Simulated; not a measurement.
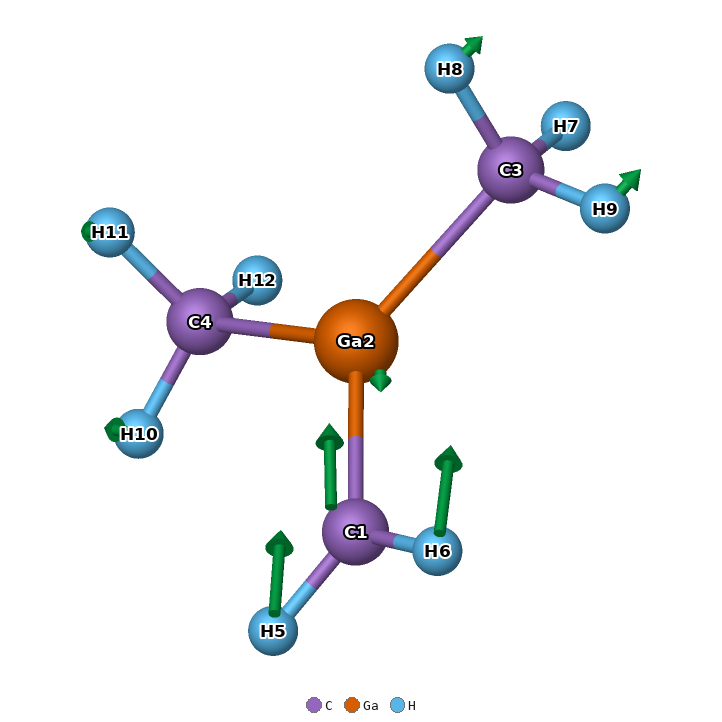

The arrows show one normal mode. Charge 0, doublet. Harmonic vibrations computed with UKS PBE0-D4/def2-TZVP at a stationary point of the same level.

### Describe the motion.

Mostly C–Ga stretching.

### At what wavenumber does it lie?

621 cm⁻¹; it is mode 10 of 30 counted from the lowest.

Time and hardware: the PBE0-D4/def2-TZVP vibrational analysis behind this took 70 s (wall time) on one NVIDIA H100 GPU, with 4 threads of AMD EPYC 7R13. Shared host and GPU; development build.
